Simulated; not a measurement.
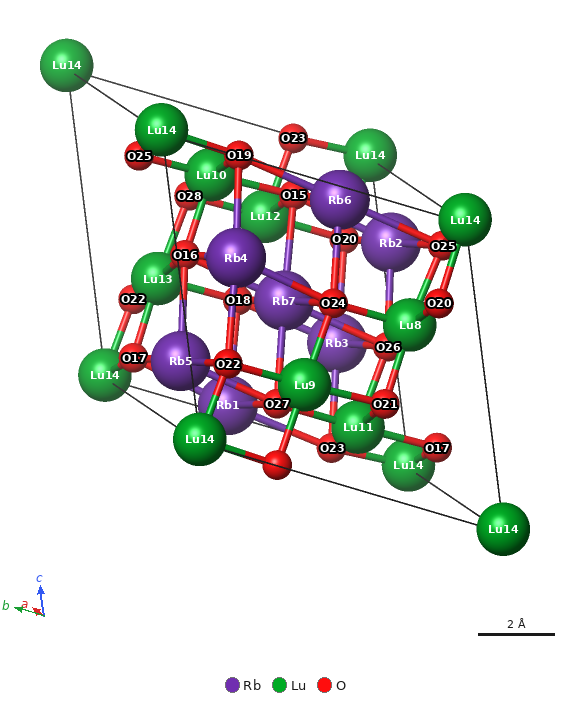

Fig. 1: The starting structure (ball-and-stick view of the cell of the calculation, set on other vectors, seen at an oblique angle; atoms are numbered from 1 in the order of the input). An atom can appear more than once, as a periodic image.

# Geometry relaxation of RbLuO2 (part 1 of 3)

System: RbLuO2 (P1, 28 atoms in the cell).
Method: DFT PBE+U, scalar-relativistic, plane waves, PAW, Ueff = 7 eV on O p, no spin polarisation.

The structure was built on a prototype by a generator; it need not be a known phase. It belongs to a series of runs on one base structure; here: the perfect supercell shaken and relaxed. Figures and captions count atoms from 1; the log counts them from 0 in places.

### Log
```
Rb: projections on atomic orbitals take those of the free atom [Ar 3d10] 4s2 4p6 5s1, of charge +0.00 (hamiltonian.pseudopotentials.projection_atoms); the dataset's partial waves leave at most 2.5e-6 of an orbital's norm unspanned inside its sphere
Lu: projections on atomic orbitals take those of the free atom [Kr 4d10] 4f14 5s2 5p6 5d1 6s2, of charge +0.00 (hamiltonian.pseudopotentials.projection_atoms); the dataset's partial waves leave at most 5.1e-5 of an orbital's norm unspanned inside its sphere
O: projections on atomic orbitals take those of the free atom [He] 2s2 2p4, of charge +0.00 (hamiltonian.pseudopotentials.projection_atoms); the dataset's partial waves leave at most 1.9e-8 of an orbital's norm unspanned inside its sphere
Engine: dft, x86_64-unknown-linux-gnu
Pseudopotentials: kind: paw
Pseudopotential: Rb, paw, valence charge 9, recommended cutoff 420 eV (normal), Rb.paw
Pseudopotential: Lu, paw, valence charge 25, recommended cutoff 420 eV (normal), Lu.paw
Pseudopotential: O, paw, valence charge 6, recommended cutoff 420 eV (normal), O.paw
Functional definition: PBE
  parameter kappa = 0.804
  parameter beta = 0.06672455060314922
  exchange = pbe_x(kappa = kappa, mu = beta*pi^2/3)
  correlation = pbe_c(beta = beta)
Crystal: 28 atoms, lattice volume = 470.428 Å³
Basis set: ecut = 420 eV, 9147 PW (Γ), exchange–correlation on 120×120×120 points (8 copies of the dense FFT grid, shifted against one another)
Bands: 194, of which v1, the nominal top of the filled ones, is band 161 counted from 1 (160 counted from 0)
Symmetry: 1 space group operations
Space group: P1 (ITA 1), of the structure as read, at distance tolerance 7.8e-5 Å
k-points: 8
Non-local potential: Rb, projectors of the file, l = 0: 3, l = 1: 2, l = 2: 2
Non-local potential: Lu, projectors of the file, l = 0: 3, l = 1: 2, l = 2: 2, l = 3: 3
Non-local potential: O, projectors of the file, l = 0: 2, l = 1: 2, l = 2: 1
PAW form: soft (Blöchl's): semilocal exchange-correlation on the pseudo side does not see the compensation charge
PAW one-centre angular grid: Rb, 110 points (default); XC on 64 Gauss nodes
PAW one-centre angular grid: Lu, 590 points (default); XC on 64 Gauss nodes
PAW one-centre angular grid: O, 110 points (default); XC on 64 Gauss nodes
Initial density: superposition of atomic densities (chi_scale 0.1, normalization cell, long waves of neutral atoms under a Hubbard term (reshape's long-wave potential 0.14 eV rms, cloud 2.86 Å wide))
Initial wavefunctions: pseudopotential atomic-orbital guess
Functional: x = pbe(κ = 0.804, μ = 0.2195149727645171), c = pbe(β = 0.06672455060314922)
SCF iter   1: F=—  HF=-133939.553961 eV  |F-HF|=—  |Δ(HF+E_count)|=         —  Δρ=7.34e-2  dr2=2.00e1  ethr=3.10e-3  ⟨swp⟩=8.4  Hψ=7572  notcnv=0  defer=57
preconditioner: auto → Resta (q_TF=auto, 2.561 Å⁻¹)  ε∞=4.7  [insulator: Δε(μ)=3.413 eV  Ē_g=15.568 eV  σ=0.020 eV  W_gap=1.00  n_scr=130 (ndim 8)  ℏωp=30.0 eV  f_vac=0.000  D(μ)=0.00/eV (n_scr^D=0)  ε∞_Penn≈4.7]
SCF iter   2: F=—  HF=-133943.541027 eV  |F-HF|=—  |Δ(HF+E_count)|=    3.99e0  Δρ=3.01e-2  dr2=4.98e0  ethr=3.10e-3  ⟨swp⟩=4.8  Hψ=4338  notcnv=0  defer=204
SCF iter   3: F=—  HF=-133945.884846 eV  |F-HF|=—  |Δ(HF+E_count)|=    2.34e0  Δρ=1.90e-2  dr2=1.62e0  ethr=1.55e-3  ⟨swp⟩=3.0  Hψ=2966  notcnv=0  defer=205
SCF iter   4: F=—  HF=-133946.576892 eV  |F-HF|=—  |Δ(HF+E_count)|=   6.92e-1  Δρ=1.36e-2  dr2=4.53e-1  ethr=5.04e-4  ⟨swp⟩=4.0  Hψ=3875  notcnv=0  defer=205
SCF iter   5: F=—  HF=-133946.378052 eV  |F-HF|=—  |Δ(HF+E_count)|=   1.99e-1  Δρ=4.60e-3  dr2=9.54e-2  ethr=1.41e-4  ⟨swp⟩=3.9  Hψ=3490  notcnv=0  defer=205
SCF iter   6: F=—  HF=-133946.440024 eV  |F-HF|=—  |Δ(HF+E_count)|=   6.20e-2  Δρ=1.67e-3  dr2=1.44e-2  ethr=2.96e-5  ⟨swp⟩=4.4  Hψ=3759  notcnv=0  defer=205
SCF iter   7: F=—  HF=-133946.438613 eV  |F-HF|=—  |Δ(HF+E_count)|=   1.41e-3  Δρ=8.37e-4  dr2=3.20e-3  ethr=4.48e-6  ⟨swp⟩=3.0  Hψ=3697  notcnv=0  defer=205
SCF iter   8: F=—  HF=-133946.440756 eV  |F-HF|=—  |Δ(HF+E_count)|=   2.14e-3  Δρ=4.45e-4  dr2=7.49e-4  ethr=9.94e-7  ⟨swp⟩=3.0  Hψ=3527  notcnv=0  defer=205
SCF iter   9: F=—  HF=-133946.440898 eV  |F-HF|=—  |Δ(HF+E_count)|=   1.42e-4  Δρ=2.58e-4  dr2=2.58e-4  ethr=2.33e-7  ⟨swp⟩=2.0  Hψ=2532  notcnv=0  defer=205
SCF iter  10: F=-133946.440866 eV  HF=-133946.440875 eV  |F-HF|=8.68e-6  |Δ(HF+E_count)|=   2.30e-5  Δρ=5.30e-5  dr2=9.17e-6  ethr=6.99e-9  ⟨swp⟩=17.5  Hψ=14940  notcnv=0
SCF 1 converged in 10 iterations: F = -133946.440866 eV  dr2 = 9.17e-6
  greatest PAW one-centre occupation: 0.998 electrons in one spin orbital (limit 2), on the Lu atom at site 13 (counted from 0), in its partial waves of l = 0
relax step   1: F+E_penalty+E_count = -133946.44086617 eV  Δ(F+E_penalty+E_count) = +0.000e0 eV  max|allowed force component| = 1.304e0 eV/Å  Δτ_max = 0.0000 Å  (10 SCF iters, dr2 threshold 2.25e-5 eV, accepted)
Initial density: handed on by an earlier stage of this run
Initial wavefunctions: those handed on with the density
iter 1 solved again at ethr=7.46e-4 eV; its pass at ethr=3.10e-3 eV (dr2=2.40e0 eV) is discarded
SCF iter   1: F=—  HF=-133946.749105 eV  |F-HF|=—  |Δ(HF+E_count)|=         —  Δρ=2.48e-2  dr2=2.40e0  ethr=7.46e-4  ⟨swp⟩=2.0  Hψ=9405  notcnv=0  defer=116
preconditioner: auto → Resta (q_TF=auto, 2.561 Å⁻¹)  ε∞=5.1  [insulator: Δε(μ)=4.613 eV  Ē_g=14.915 eV  σ=0.020 eV  W_gap=1.00  n_scr=130 (ndim 8)  ℏωp=30.0 eV  f_vac=0.056  D(μ)=0.00/eV (n_scr^D=0)  ε∞_Penn≈5.1]
SCF iter   2: F=—  HF=-133946.168831 eV  |F-HF|=—  |Δ(HF+E_count)|=   5.80e-1  Δρ=9.21e-3  dr2=3.01e-1  ethr=7.44e-4  ⟨swp⟩=4.2  Hψ=2696  notcnv=0  defer=116
SCF iter   3: F=—  HF=-133946.115917 eV  |F-HF|=—  |Δ(HF+E_count)|=   5.29e-2  Δρ=4.15e-3  dr2=4.55e-2  ethr=9.36e-5  ⟨swp⟩=5.0  Hψ=3301  notcnv=0  defer=197
SCF iter   4: F=—  HF=-133946.122820 eV  |F-HF|=—  |Δ(HF+E_count)|=   6.90e-3  Δρ=2.35e-3  dr2=2.02e-2  ethr=1.41e-5  ⟨swp⟩=4.9  Hψ=3794  notcnv=0  defer=205
SCF iter   5: F=—  HF=-133946.119047 eV  |F-HF|=—  |Δ(HF+E_count)|=   3.77e-3  Δρ=6.32e-4  dr2=1.77e-3  ethr=6.27e-6  ⟨swp⟩=3.0  Hψ=3176  notcnv=0  defer=206
SCF iter   6: F=—  HF=-133946.118387 eV  |F-HF|=—  |Δ(HF+E_count)|=   6.61e-4  Δρ=3.59e-4  dr2=6.92e-4  ethr=5.51e-7  ⟨swp⟩=3.0  Hψ=3684  notcnv=0  defer=206
SCF iter   7: F=-133946.118356 eV  HF=-133946.118382 eV  |F-HF|=2.52e-5  |Δ(HF+E_count)|=   5.31e-6  Δρ=9.68e-5  dr2=9.46e-5  ethr=3.11e-8  ⟨swp⟩=17.9  Hψ=14512  notcnv=0
SCF 2 converged in 7 iterations: F = -133946.118356 eV  dr2 = 9.46e-5
  greatest PAW one-centre occupation: 0.998 electrons in one spin orbital (limit 2), on the Lu atom at site 9 (counted from 0), in its partial waves of l = 0
relax step   2: F+E_penalty+E_count = -133946.11835630 eV  Δ(F+E_penalty+E_count) = +3.225e-1 eV  max|allowed force component| = 2.143e0 eV/Å  Δτ_max = 0.1954 Å  (7 SCF iters, dr2 threshold 1.00e-4 eV, rejected (line search))
iter 1 solved again at ethr=3.85e-4 eV; its pass at ethr=3.10e-3 eV (dr2=1.24e0 eV) is discarded
SCF iter   1: F=—  HF=-133947.337867 eV  |F-HF|=—  |Δ(HF+E_count)|=         —  Δρ=1.80e-2  dr2=1.27e0  ethr=3.85e-4  ⟨swp⟩=2.0  Hψ=8093  notcnv=0  defer=127
preconditioner: auto → Resta (q_TF=auto, 2.561 Å⁻¹)  ε∞=5.0  [insulator: Δε(μ)=4.796 eV  Ē_g=14.945 eV  σ=0.020 eV  W_gap=1.00  n_scr=130 (ndim 8)  ℏωp=30.0 eV  f_vac=0.051  D(μ)=0.00/eV (n_scr^D=0)  ε∞_Penn≈5.0]
SCF iter   2: F=—  HF=-133947.036908 eV  |F-HF|=—  |Δ(HF+E_count)|=   3.01e-1  Δρ=6.75e-3  dr2=1.63e-1  ethr=3.85e-4  ⟨swp⟩=4.0  Hψ=2696  notcnv=0  defer=127
SCF iter   3: F=—  HF=-133947.007259 eV  |F-HF|=—  |Δ(HF+E_count)|=   2.96e-2  Δρ=2.91e-3  dr2=2.24e-2  ethr=5.05e-5  ⟨swp⟩=4.8  Hψ=3246  notcnv=0  defer=205
SCF iter   4: F=—  HF=-133947.011351 eV  |F-HF|=—  |Δ(HF+E_count)|=   4.09e-3  Δρ=1.69e-3  dr2=9.82e-3  ethr=6.96e-6  ⟨swp⟩=4.0  Hψ=2790  notcnv=0  defer=205
SCF iter   5: F=—  HF=-133947.009392 eV  |F-HF|=—  |Δ(HF+E_count)|=   1.96e-3  Δρ=3.11e-4  dr2=5.15e-4  ethr=3.05e-6  ⟨swp⟩=2.0  Hψ=2407  notcnv=0  defer=205
SCF iter   6: F=—  HF=-133947.009694 eV  |F-HF|=—  |Δ(HF+E_count)|=   3.02e-4  Δρ=3.11e-4  dr2=3.65e-4  ethr=1.60e-7  ⟨swp⟩=3.0  Hψ=3892  notcnv=0  defer=205
SCF iter   7: F=—  HF=-133947.009315 eV  |F-HF|=—  |Δ(HF+E_count)|=   3.79e-4  Δρ=7.43e-5  dr2=2.63e-5  ethr=1.13e-7  ⟨swp⟩=3.0  Hψ=2783  notcnv=0  defer=205
SCF iter   8: F=—  HF=-133947.007941 eV  |F-HF|=—  |Δ(HF+E_count)|=   1.37e-3  Δρ=3.00e-5  dr2=3.80e-6  ethr=8.15e-9  ⟨swp⟩=2.0  Hψ=2738  notcnv=0  defer=205
SCF iter   9: F=—  HF=-133947.007943 eV  |F-HF|=—  |Δ(HF+E_count)|=   1.87e-6  Δρ=2.56e-5  dr2=2.22e-6  ethr=1.18e-9  ⟨swp⟩=3.0  Hψ=3916  notcnv=0  defer=205
SCF iter  10: F=—  HF=-133947.007940 eV  |F-HF|=—  |Δ(HF+E_count)|=   3.14e-6  Δρ=1.14e-5  dr2=4.95e-7  ethr=6.91e-10  ⟨swp⟩=3.0  Hψ=2856  notcnv=0  defer=205
SCF iter  11: F=-133947.007940 eV  HF=-133947.007940 eV  |F-HF|=2.59e-8  |Δ(HF+E_count)|=   1.21e-7  Δρ=2.78e-6  dr2=4.58e-8  ethr=3.11e-11  ⟨swp⟩=15.2  Hψ=11877  notcnv=0
SCF 3 converged in 11 iterations: F = -133947.007940 eV  dr2 = 4.58e-8
relax step   3: F+E_penalty+E_count = -133947.00793981 eV  Δ(F+E_penalty+E_count) = -5.671e-1 eV  max|allowed force component| = 4.198e-1 eV/Å  Δτ_max = 0.0977 Å  (11 SCF iters, accepted)
SCF iter   1: F=—  HF=-133947.100775 eV  |F-HF|=—  |Δ(HF+E_count)|=         —  Δρ=3.91e-3  dr2=5.98e-2  ethr=2.75e-4  ⟨swp⟩=6.0  Hψ=3448  notcnv=0  defer=205
preconditioner: auto → Resta (q_TF=auto, 2.561 Å⁻¹)  ε∞=5.1  [insulator: Δε(μ)=4.794 eV  Ē_g=14.921 eV  σ=0.020 eV  W_gap=1.00  n_scr=130 (ndim 8)  ℏωp=30.0 eV  f_vac=0.051  D(μ)=0.00/eV (n_scr^D=0)  ε∞_Penn≈5.1]
SCF iter   2: F=—  HF=-133947.085939 eV  |F-HF|=—  |Δ(HF+E_count)|=   1.48e-2  Δρ=1.75e-3  dr2=1.30e-2  ethr=1.86e-5  ⟨swp⟩=3.0  Hψ=2692  notcnv=0  defer=205
SCF iter   3: F=—  HF=-133947.083770 eV  |F-HF|=—  |Δ(HF+E_count)|=   2.17e-3  Δρ=7.66e-4  dr2=2.07e-3  ethr=4.04e-6  ⟨swp⟩=3.0  Hψ=2743  notcnv=0  defer=205
SCF iter   4: F=—  HF=-133947.082520 eV  |F-HF|=—  |Δ(HF+E_count)|=   1.25e-3  Δρ=5.02e-4  dr2=1.08e-3  ethr=6.44e-7  ⟨swp⟩=2.0  Hψ=2623  notcnv=0  defer=205
SCF iter   5: F=—  HF=-133947.082239 eV  |F-HF|=—  |Δ(HF+E_count)|=   2.81e-4  Δρ=1.64e-4  dr2=1.02e-4  ethr=3.34e-7  ⟨swp⟩=2.0  Hψ=2634  notcnv=0  defer=205
SCF iter   6: F=—  HF=-133947.082221 eV  |F-HF|=—  |Δ(HF+E_count)|=   1.74e-5  Δρ=9.45e-5  dr2=3.38e-5  ethr=3.17e-8  ⟨swp⟩=2.4  Hψ=2656  notcnv=0  defer=205
SCF iter   7: F=-133947.082219 eV  HF=-133947.082223 eV  |F-HF|=3.56e-6  |Δ(HF+E_count)|=   1.14e-6  Δρ=4.39e-5  dr2=8.94e-6  ethr=3.42e-9  ⟨swp⟩=14.6  Hψ=11111  notcnv=0
SCF 4 converged in 7 iterations: F = -133947.082219 eV  dr2 = 8.94e-6
relax step   4: F+E_penalty+E_count = -133947.08221905 eV  Δ(F+E_penalty+E_count) = -7.428e-2 eV  max|allowed force component| = 5.100e-3 eV/Å  Δτ_max = 0.0452 Å  (7 SCF iters, dr2 threshold 1.10e-5 eV, accepted)
iter 1 solved again at ethr=2.78e-9 eV; its pass at ethr=3.10e-3 eV (dr2=8.94e-6 eV) is discarded
SCF iter   1: F=—  HF=-133947.082223 eV  |F-HF|=—  |Δ(HF+E_count)|=         —  Δρ=4.39e-5  dr2=8.94e-6  ethr=2.78e-9  ⟨swp⟩=1.0  Hψ=3648  notcnv=0
preconditioner: auto → Resta (q_TF=auto, 2.561 Å⁻¹)  ε∞=5.1  [insulator: Δε(μ)=4.800 eV  Ē_g=14.920 eV  σ=0.020 eV  W_gap=1.00  n_scr=130 (ndim 8)  ℏωp=30.0 eV  f_vac=0.051  D(μ)=0.00/eV (n_scr^D=0)  ε∞_Penn≈5.1]
SCF iter   2: F=—  HF=-133947.082222 eV  |F-HF|=—  |Δ(HF+E_count)|=   4.47e-7  Δρ=1.93e-5  dr2=2.20e-6  ethr=2.78e-9  ⟨swp⟩=2.0  Hψ=2268  notcnv=0
SCF iter   3: F=—  HF=-133947.082223 eV  |F-HF|=—  |Δ(HF+E_count)|=   5.16e-7  Δρ=8.93e-6  dr2=4.56e-7  ethr=6.84e-10  ⟨swp⟩=2.0  Hψ=2623  notcnv=0
SCF iter   4: F=—  HF=-133947.082222 eV  |F-HF|=—  |Δ(HF+E_count)|=   1.81e-7  Δρ=5.15e-6  dr2=2.21e-7  ethr=1.42e-10  ⟨swp⟩=3.0  Hψ=2786  notcnv=0
SCF iter   5: F=-133947.082223 eV  HF=-133947.082223 eV  |F-HF|=2.24e-8  |Δ(HF+E_count)|=   1.12e-7  Δρ=3.49e-6  dr2=6.29e-8  ethr=3.11e-11  ⟨swp⟩=7.0  Hψ=8908  notcnv=0
SCF 5 converged in 5 iterations: F = -133947.082223 eV  dr2 = 6.29e-8
relax step   5: F+E_penalty+E_count = -133947.08222258 eV  Δ(F+E_penalty+E_count) = -3.534e-6 eV  max|allowed force component| = 5.361e-3 eV/Å  Δτ_max = 0.0000 Å  (5 SCF iters, accepted)
```

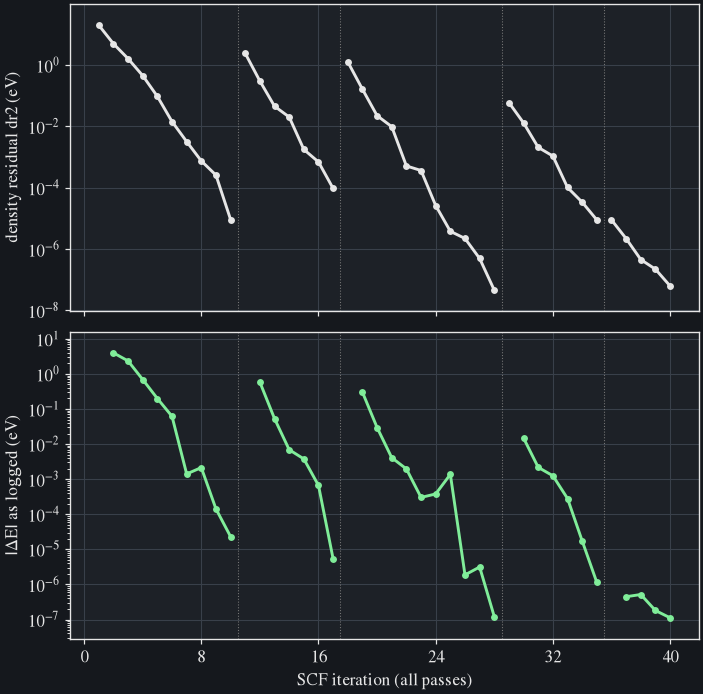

Fig. 2: Convergence of the self-consistent field: density residual dr2 and size of the energy change against the SCF iteration. The dotted lines part the SCF passes of the relaxation: geometry steps, rejected trials and re-solves on a re-selected basis. The 5 passes take 5 to 11 iterations each, 40 in all.

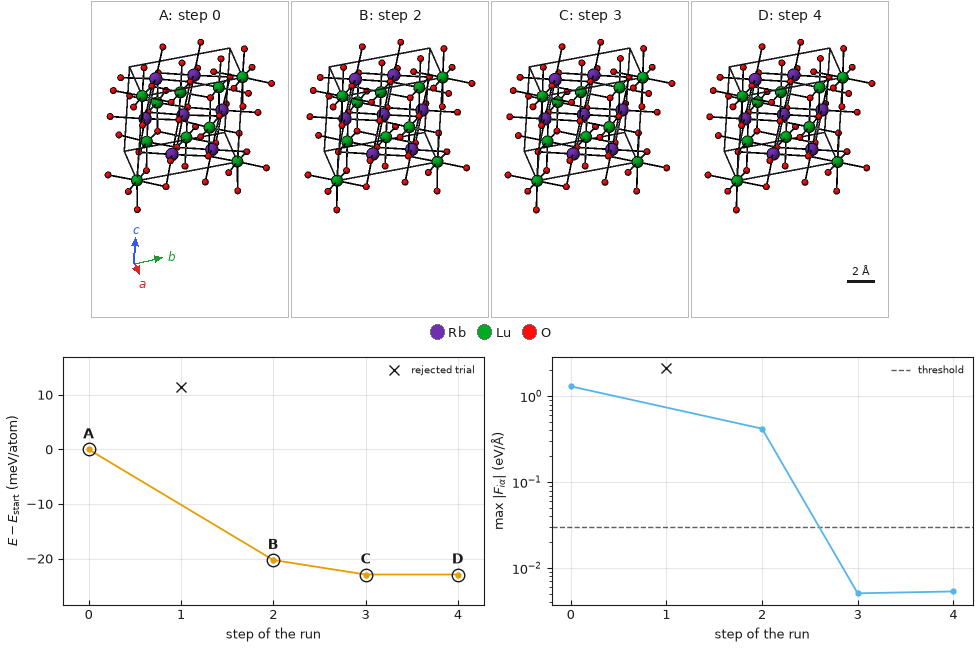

Fig. 3: Frames of the relaxation (ball-and-stick view of the cell of the calculation, with bonded neighbours outside it, seen at an oblique angle) above the curves, on which the letters mark them (the first geometry is step 0 here and step 1 in the log).

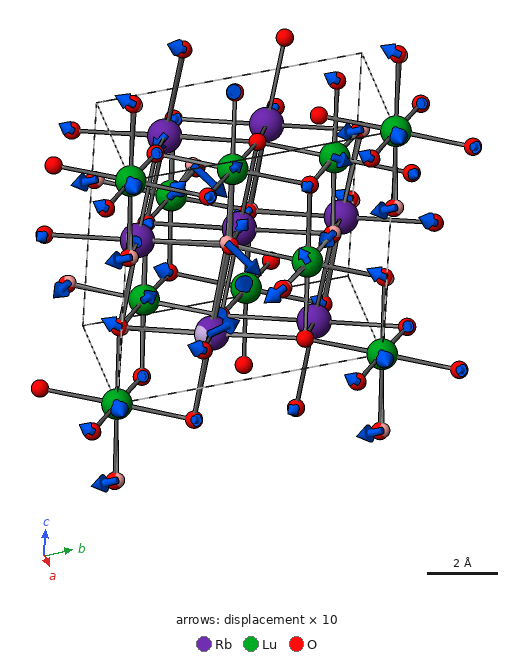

Fig. 4: Start (faint) and end (solid) with the displacements as blue arrows, magnified 10 times (ball-and-stick view of the cell of the calculation, with bonded neighbours outside it, seen at an oblique angle). After 4 geometry steps the energy has fallen by 22.9 meV per atom. Largest force component: 1.3 eV/Å at the start, 0.0054 eV/Å at the end. The line search rejected the trial step at point 1 (counted from 0) and went back. The largest move is that of O27, 0.14 Å. By element the largest moves are O 0.14 Å, Rb 0.12 Å, Lu 0.10 Å. The cell doesn't change. Among the contacts that change: Lu11–O27 2.448 → 2.293 Å, Rb1–O28 2.790 → 2.909 Å, Lu10–O25 2.175 → 2.292 Å, Rb1–O17 2.803 → 2.909 Å. Among the angles that change: O17–Lu14–O25 172.9° → 180.0°, Lu10–O25–Lu14 103.5° → 97.8°, O15–Lu10–O25 174.4° → 180.0°. The space group (tolerance 0.01 Å) goes from P1 (No. 1) to R-3m (No. 166). (Atoms are counted from 1 in the order of the input.)

Run time: the PBE+U relaxation behind this (28 atoms in its input) took 36 s of wall time on 8 threads of Intel Xeon Platinum 8488C (Sapphire Rapids), with a peak memory of 3.5 GiB. Command: `dft run input.yaml --threads 8 --pin off --max-ram 14336MiB --backend cpu --events-out ev --progress --plain --runs-dir out`. The host was shared, so the time is rough. The program was a development build.
